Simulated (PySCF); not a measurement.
**Saddle-point search, with input and output: BHBr (part 1 of 3)**

- system: BHBr, multiplicity 2
- method: HF/cc-pVDZ, UHF, sfX2C (PySCF 2.14.0)

Figures and captions count atoms from 1; the log counts them from 0 in places.

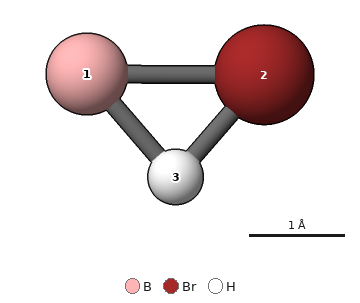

Figure 1. The input geometry (ball-and-stick view, seen on its broad side; atoms are numbered from 1 in the order of the input). Bond lengths as drawn: Br–H 1.43 Å, B–Br 1.87 Å and B–H 1.43 Å.

## Input file (job.py)
```python
from pyscf import gto, scf
from pyscf.geomopt.geometric_solver import kernel as optimise

system = gto.M(
    atom='start.xyz',
    spin=1,
    max_memory=1860,
    verbose=3,
    basis='cc-pvdz',
)

hf = scf.UHF(system)
hf = hf.x2c()
hf.max_cycle = 100
hf = hf.newton()
converged, mol_eq = optimise(hf, maxsteps=60, transition=True, hessian=True)
print('converged:', converged)
print(mol_eq.tostring())

hf.reset(mol_eq)
system = mol_eq
hf.kernel()
energy = hf.e_tot
print('Final energy', energy)
```

## File start.xyz
```
3
BBrH
B     -0.094500    -0.523000    -0.115700
Br     1.181000     0.563200     0.709800
H     -0.059874     0.894409     0.078527
```

Command:
```bash
OMP_NUM_THREADS=1 python job.py
```

## Output
```
WARN: HOMO -0.0488519549511279 >= LUMO -0.0488519549511279

converged SCF energy = -2622.09700327598  <S^2> = 0.79044324  2S+1 = 2.0400424

#|     Arguments passed to driver run_optimizer():      |#
customengine              <pyscf.geomopt.geometric_solver.PySCFEngine object>
maxiter                   60
transition                True
----------------------------------------------------------
 Transition state optimization requested.
Custom engine selected.
Requested bond order-based connectivity but it is not available in the current engine
Bonds will be generated from interatomic distances less than 1.20 times sum of covalent radii
9 internal coordinates being used (instead of 9 Cartesians)
Internal coordinate system (atoms numbered from 1):
Distance 1-2
Distance 2-3
Angle 1-2-3
Translation-X 1-3
Translation-Y 1-3
Translation-Z 1-3
Rotation-A 1-3
Rotation-B 1-3
Rotation-C 1-3
<class 'geometric.internal.Distance'> : 2
<class 'geometric.internal.Angle'> : 1
<class 'geometric.internal.TranslationX'> : 1
<class 'geometric.internal.TranslationY'> : 1
<class 'geometric.internal.TranslationZ'> : 1
<class 'geometric.internal.RotationA'> : 1
<class 'geometric.internal.RotationB'> : 1
<class 'geometric.internal.RotationC'> : 1
> ===== Optimization Info: ====
> Job type: Transition state optimization
> Maximum number of optimization cycles: 60
> Initial / maximum trust radius (Angstrom): 0.010 / 0.030
> Convergence Criteria:
> Will converge when all 5 criteria are reached:
>  |Delta-E| < 1.00e-06
>  RMS-Grad  < 3.00e-04
>  Max-Grad  < 4.50e-04
>  RMS-Disp  < 1.20e-03
>  Max-Disp  < 1.80e-03
> === End Optimization Info ===

Geometry optimization cycle 1
Cartesian coordinates (Angstrom)
 Atom        New coordinates             dX        dY        dZ
   B  -0.094500  -0.523000  -0.115700    0.000000  0.000000  0.000000
  Br   1.181000   0.563200   0.709800    0.000000  0.000000  0.000000
   H  -0.059874   0.894409   0.078527    0.000000  0.000000  0.000000

WARN: Mole.unit (angstrom) is changed to Bohr

converged SCF energy = -2622.09700327608  <S^2> = 0.79044296  2S+1 = 2.0400421
--------------- SecondOrdersfX2C1eUHF_Scanner gradients ---------------
         x                y                z
0 B     0.0530386893     0.0273617114     0.0321222813
1 Br    -0.1475699712    -0.0204319550    -0.0824791275
2 H     0.0945312819    -0.0069297564     0.0503568462
----------------------------------------------
cycle 1: E = -2622.09700328  dE = -2622.1  norm(grad) = 0.212393
>> Using Hessian data provided via params...
>> Initial Cartesian Hessian Eigenvalues
Hessian Eigenvalues: -9.65104e-02 -6.71509e-02 -1.45122e-02 ... 6.77317e-07 1.49145e-01 6.51729e-01

== Summary of harmonic free energy analysis ==
Note: Rotational symmetry is set to 1 regardless of true symmetry
1 Imaginary Frequencies (cm^-1): 513.624i
Note: Free energy does not include contribution from imaginary mode(s)

Free energy contributions calculated at @ 300.00 K:
Zero-point vibrational energy:                                    4.3332 kcal/mol
H   (Trans + Rot + Vib = Tot):   1.4904 +   0.8942 +   0.0621 =   2.4468 kcal/mol
S   (Trans + Rot + Vib = Tot):  39.5174 +  18.7840 +   0.2643 =  58.5658 cal/mol/K
TS  (Trans + Rot + Vib = Tot):  11.8552 +   5.6352 +   0.0793 =  17.5697 kcal/mol

Ground State Electronic Energy    : E0                        = -2622.09700328 au (  -1645390.7115 kcal/mol)
Free Energy Correction (Harmonic) : ZPVE + [H-TS]_T,R,V       =    -0.01719454 au (       -10.7897 kcal/mol)
Gibbs Free Energy (Harmonic)      : E0 + ZPVE + [H-TS]_T,R,V  = -2622.11419781 au (  -1645401.5012 kcal/mol)

Step    0 : Gradient = 1.226e-01/1.703e-01 (rms/max) Energy = -2622.0970032761
Hessian Eigenvalues: -2.06636e-03 -2.11166e-06 -5.98192e-07 ... 1.27975e-04 2.17833e-01 5.43299e-01

Geometry optimization cycle 2
Cartesian coordinates (Angstrom)
 Atom        New coordinates             dX        dY        dZ
   B  -0.101046  -0.534203  -0.120650   -0.006546 -0.011203 -0.004950
  Br   1.182780   0.570472   0.711644    0.001780  0.007272  0.001844
   H  -0.055090   0.898344   0.081605    0.004784  0.003935  0.003078
converged SCF energy = -2622.09844269234  <S^2> = 0.78890156  2S+1 = 2.0385304
--------------- SecondOrdersfX2C1eUHF_Scanner gradients ---------------
         x                y                z
0 B     0.0496790168     0.0253250690     0.0300496157
1 Br    -0.1412269353    -0.0191447799    -0.0788816329
2 H     0.0915479185    -0.0061802891     0.0488320172
----------------------------------------------
cycle 2: E = -2622.09844269  dE = -0.00143942  norm(grad) = 0.203347
Step    1 : Displace = 9.998e-03/1.391e-02 (rms/max) Trust = 1.000e-02 (=) Grad = 1.174e-01/1.629e-01 (rms/max) E (change) = -2622.0984426923 (-1.439e-03) Quality = 0.996
Hessian Eigenvalues: -9.05804e-03 -2.11164e-06 -5.98192e-07 ... 1.27970e-04 2.14465e-01 5.41297e-01

Geometry optimization cycle 3
Cartesian coordinates (Angstrom)
 Atom        New coordinates             dX        dY        dZ
   B  -0.110714  -0.549777  -0.127821   -0.009668 -0.015574 -0.007170
  Br   1.185627   0.580392   0.714409    0.002847  0.009920  0.002765
   H  -0.048265   0.903998   0.086005    0.006825  0.005654  0.004400
converged SCF energy = -2622.10040668313  <S^2> = 0.78683602  2S+1 = 2.0365029
--------------- SecondOrdersfX2C1eUHF_Scanner gradients ---------------
         x                y                z
0 B     0.0456037976     0.0231530839     0.0275728105
1 Br    -0.1326217518    -0.0177761419    -0.0740496671
2 H     0.0870179542    -0.0053769421     0.0464768565
----------------------------------------------
cycle 3: E = -2622.10040668  dE = -0.00196399  norm(grad) = 0.191115
Step    2 : Displace = 1.414e-02/1.969e-02 (rms/max) Trust = 1.414e-02 (+) Grad = 1.103e-01/1.529e-01 (rms/max) E (change) = -2622.1004066831 (-1.964e-03) Quality = 0.985
Hessian Eigenvalues: -2.70949e-02 -2.11164e-06 -5.98192e-07 ... 1.27970e-04 2.08032e-01 5.36517e-01

Geometry optimization cycle 4
Cartesian coordinates (Angstrom)
 Atom        New coordinates             dX        dY        dZ
   B  -0.124544  -0.571809  -0.138043   -0.013830 -0.022032 -0.010223
  Br   1.190490   0.594334   0.718767    0.004863  0.013942  0.004358
   H  -0.039296   0.912089   0.091867    0.008969  0.008091  0.005862
converged SCF energy = -2622.10331853102  <S^2> = 0.78440113  2S+1 = 2.0341103
--------------- SecondOrdersfX2C1eUHF_Scanner gradients ---------------
         x                y                z
0 B     0.0408773302     0.0212081812     0.0247713755
1 Br    -0.1206147179    -0.0166887655    -0.0674098886
2 H     0.0797373877    -0.0045194157     0.0426385131
----------------------------------------------
cycle 4: E = -2622.10331853  dE = -0.00291185  norm(grad) = 0.174073
Step    3 : Displace = 1.999e-02/2.795e-02 (rms/max) Trust = 2.000e-02 (+) Grad = 1.005e-01/1.392e-01 (rms/max) E (change) = -2622.1033185310 (-2.912e-03) Quality = 0.973
Hessian Eigenvalues: -5.27623e-02 -2.11164e-06 -5.98192e-07 ... 1.27970e-04 2.01629e-01 5.30206e-01

Geometry optimization cycle 5
Cartesian coordinates (Angstrom)
 Atom        New coordinates             dX        dY        dZ
   B  -0.143076  -0.601408  -0.151750   -0.018533 -0.029599 -0.013707
  Br   1.198459   0.612624   0.725347    0.007969  0.018290  0.006580
   H  -0.028731   0.923397   0.098991    0.010565  0.011308  0.007124
converged SCF energy = -2622.1075266817  <S^2> = 0.78213407  2S+1 = 2.03188
--------------- SecondOrdersfX2C1eUHF_Scanner gradients ---------------
         x                y                z
0 B     0.0360591955     0.0201901041     0.0220350524
1 Br    -0.1047052555    -0.0164071342    -0.0587558245
2 H     0.0686460601    -0.0037829699     0.0367207720
----------------------------------------------
cycle 5: E = -2622.10752668  dE = -0.00420815  norm(grad) = 0.151503
Step    4 : Displace = 2.670e-02/3.752e-02 (rms/max) Trust = 2.828e-02 (+) Grad = 8.747e-02/1.212e-01 (rms/max) E (change) = -2622.1075266817 (-4.208e-03) Quality = 0.961
Hessian Eigenvalues: -8.22902e-02 -2.11164e-06 -5.98192e-07 ... 1.27964e-04 1.95272e-01 5.22640e-01

Geometry optimization cycle 6
Cartesian coordinates (Angstrom)
 Atom        New coordinates             dX        dY        dZ
   B  -0.165460  -0.636982  -0.168282   -0.022384 -0.035574 -0.016532
  Br   1.210752   0.633972   0.734649    0.012293  0.021348  0.009302
   H  -0.018640   0.937623   0.106220    0.010091  0.014226  0.007229
converged SCF energy = -2622.11322422641  <S^2> = 0.78071358  2S+1 = 2.0304813
--------------- SecondOrdersfX2C1eUHF_Scanner gradients ---------------
         x                y                z
0 B     0.0315752836     0.0199671789     0.0195782600
1 Br    -0.0854678215    -0.0169466474    -0.0484005927
2 H     0.0538925379    -0.0030205315     0.0288223327
----------------------------------------------
cycle 6: E = -2622.11322423  dE = -0.00569754  norm(grad) = 0.124329
Step    5 : Displace = 3.209e-02/4.516e-02 (rms/max) Trust = 3.000e-02 (+) Grad = 7.178e-02/9.967e-02 (rms/max) E (change) = -2622.1132242264 (-5.698e-03) Quality = 0.961
Hessian Eigenvalues: -1.01130e-01 -2.11164e-06 -5.98192e-07 ... 1.27963e-04 1.85117e-01 5.16890e-01

Geometry optimization cycle 7
Cartesian coordinates (Angstrom)
 Atom        New coordinates             dX        dY        dZ
   B  -0.188086  -0.668185  -0.184404   -0.022625 -0.031203 -0.016122
  Br   1.228270   0.654311   0.746657    0.017518  0.020339  0.012008
   H  -0.013531   0.948487   0.110333    0.005108  0.010864  0.004113
converged SCF energy = -2622.11969660206  <S^2> = 0.7808277  2S+1 = 2.0305937
--------------- SecondOrdersfX2C1eUHF_Scanner gradients ---------------
         x                y                z
0 B     0.0272924786     0.0183845765     0.0170620813
1 Br    -0.0660079936    -0.0173098957    -0.0379031497
2 H     0.0387155149    -0.0010746809     0.0208410683
----------------------------------------------
cycle 7: E = -2622.1196966  dE = -0.00647238  norm(grad) = 0.0969625
Step    6 : Displace = 3.039e-02/4.174e-02 (rms/max) Trust = 3.000e-02 (=) Grad = 5.598e-02/7.806e-02 (rms/max) E (change) = -2622.1196966021 (-6.472e-03) Quality = 0.974
Hessian Eigenvalues: -9.83295e-02 -2.11164e-06 -5.98192e-07 ... 1.27963e-04 1.54670e-01 5.14711e-01

Geometry optimization cycle 8
Cartesian coordinates (Angstrom)
 Atom        New coordinates             dX        dY        dZ
   B  -0.211436  -0.680669  -0.198600   -0.023350 -0.012484 -0.014196
  Br   1.255022   0.673519   0.763528    0.026751  0.019208  0.016871
   H  -0.016932   0.941763   0.107658   -0.003401 -0.006724 -0.002675
converged SCF energy = -2622.12639923263  <S^2> = 0.78416499  2S+1 = 2.0338781
--------------- SecondOrdersfX2C1eUHF_Scanner gradients ---------------
         x                y                z
0 B     0.0220383100     0.0126728471     0.0135084150
1 Br    -0.0483602723    -0.0159740971    -0.0281771022
2 H     0.0263219623     0.0033012500     0.0146686871
----------------------------------------------
cycle 8: E = -2622.12639923  dE = -0.00670263  norm(grad) = 0.0716625
Step    7 : Displace = 2.787e-02/3.737e-02 (rms/max) Trust = 3.000e-02 (=) Grad = 4.137e-02/5.821e-02 (rms/max) E (change) = -2622.1263992326 (-6.703e-03) Quality = 0.958
Hessian Eigenvalues: -8.56130e-02 -2.11164e-06 -5.98192e-07 ... 1.27965e-04 9.17873e-02 5.08026e-01

Geometry optimization cycle 9
Cartesian coordinates (Angstrom)
 Atom        New coordinates             dX        dY        dZ
   B  -0.236740  -0.700569  -0.214773   -0.025304 -0.019900 -0.016173
  Br   1.270002   0.697914   0.774663    0.014980  0.024395  0.011135
   H  -0.006608   0.937268   0.112695    0.010324 -0.004495  0.005037
converged SCF energy = -2622.13023680436  <S^2> = 0.78438917  2S+1 = 2.0340985
--------------- SecondOrdersfX2C1eUHF_Scanner gradients ---------------
         x                y                z
0 B     0.0197003099     0.0132429706     0.0123123815
1 Br    -0.0387073244    -0.0156303125    -0.0229050643
2 H     0.0190070145     0.0023873419     0.0105926829
----------------------------------------------
cycle 9: E = -2622.1302368  dE = -0.00383757  norm(grad) = 0.0588341
Step    8 : Displace = 2.824e-02/3.571e-02 (rms/max) Trust = 3.000e-02 (=) Grad = 3.397e-02/4.762e-02 (rms/max) E (change) = -2622.1302368044 (-3.838e-03) Quality = 0.982
Hessian Eigenvalues: -9.18628e-02 -2.11164e-06 -5.98192e-07 ... 1.27964e-04 8.78261e-02 5.03042e-01

Geometry optimization cycle 10
Cartesian coordinates (Angstrom)
 Atom        New coordinates             dX        dY        dZ
   B  -0.260147  -0.694739  -0.226732   -0.023407  0.005830 -0.011959
  Br   1.295898   0.717914   0.791170    0.025896  0.020000  0.016506
   H  -0.009098   0.911438   0.108148   -0.002490 -0.025830 -0.004547
converged SCF energy = -2622.13433697496  <S^2> = 0.79093078  2S+1 = 2.0405203
--------------- SecondOrdersfX2C1eUHF_Scanner gradients ---------------
         x                y                z
0 B     0.0155855552     0.0080086931     0.0094351078
1 Br    -0.0297414100    -0.0132317262    -0.0177508185
2 H     0.0141558548     0.0052230331     0.0083157108
----------------------------------------------
cycle 10: E = -2622.13433697  dE = -0.00410017  norm(grad) = 0.045471
Step    9 : Displace = 3.021e-02/3.748e-02 (rms/max) Trust = 3.000e-02 (=) Grad = 2.625e-02/3.708e-02 (rms/max) E (change) = -2622.1343369750 (-4.100e-03) Quality = 0.947
Hessian Eigenvalues: -9.92073e-02 -2.11165e-06 -5.98192e-07 ... 1.27964e-04 4.90540e-02 4.94968e-01

Geometry optimization cycle 11
Cartesian coordinates (Angstrom)
 Atom        New coordinates             dX        dY        dZ
   B  -0.284397  -0.721757  -0.243216   -0.024250 -0.027018 -0.016484
  Br   1.302028   0.743273   0.797629    0.006129  0.025359  0.006460
   H   0.009024   0.913097   0.118171    0.018122  0.001659  0.010023
converged SCF energy = -2622.13647290734  <S^2> = 0.7872083  2S+1 = 2.0368685
--------------- SecondOrdersfX2C1eUHF_Scanner gradients ---------------
         x                y                z
0 B     0.0153455310     0.0115811982     0.0097474070
1 Br    -0.0247265807    -0.0135275692    -0.0150706619
2 H     0.0093810496     0.0019463710     0.0053232549
----------------------------------------------
cycle 11: E = -2622.13647291  dE = -0.00213593  norm(grad) = 0.0400784
Step   10 : Displace = 3.023e-02/4.004e-02 (rms/max) Trust = 3.000e-02 (=) Grad = 2.314e-02/3.196e-02 (rms/max) E (change) = -2622.1364729073 (-2.136e-03) Quality = 0.924
Hessian Eigenvalues: -1.32430e-01 -2.11165e-06 -5.98192e-07 ... 1.27964e-04 5.44739e-02 4.87987e-01

Geometry optimization cycle 12
Cartesian coordinates (Angstrom)
 Atom        New coordinates             dX        dY        dZ
   B  -0.306490  -0.714352  -0.254268   -0.022093  0.007405 -0.011052
  Br   1.323544   0.762982   0.811727    0.021517  0.019708  0.014098
   H   0.009600   0.885984   0.115125    0.000576 -0.027113 -0.003045
converged SCF energy = -2622.13897068135  <S^2> = 0.79405791  2S+1 = 2.043583
--------------- SecondOrdersfX2C1eUHF_Scanner gradients ---------------
         x                y                z
0 B     0.0125229110     0.0079607080     0.0077699729
1 Br    -0.0190280411    -0.0115560749    -0.0117393629
2 H     0.0065051301     0.0035953669     0.0039693901
----------------------------------------------
cycle 12: E = -2622.13897068  dE = -0.00249777  norm(grad) = 0.0313845
Step   11 : Displace = 2.846e-02/3.355e-02 (rms/max) Trust = 3.000e-02 (=) Grad = 1.812e-02/2.517e-02 (rms/max) E (change) = -2622.1389706814 (-2.498e-03) Quality = 0.965
Hessian Eigenvalues: -1.37971e-01 -2.11165e-06 -5.98192e-07 ... 1.27962e-04 3.63665e-02 4.81824e-01

Geometry optimization cycle 13
Cartesian coordinates (Angstrom)
 Atom        New coordinates             dX        dY        dZ
   B  -0.334084  -0.721700  -0.270128   -0.027595 -0.007348 -0.015860
  Br   1.339009   0.790179   0.823473    0.015465  0.027198  0.011746
   H   0.021730   0.866134   0.119239    0.012130 -0.019849  0.004114
converged SCF energy = -2622.14117253135  <S^2> = 0.79628462  2S+1 = 2.0457611
--------------- SecondOrdersfX2C1eUHF_Scanner gradients ---------------
         x                y                z
0 B     0.0109984407     0.0077717757     0.0069206992
1 Br    -0.0146916589    -0.0103115356    -0.0092360209
2 H     0.0036932182     0.0025397599     0.0023153217
```

The PySCF run behind this (3 atoms in its input) took 83 s (wall time) on one thread of Arm Neoverse V1. The host was shared, so the time is rough.
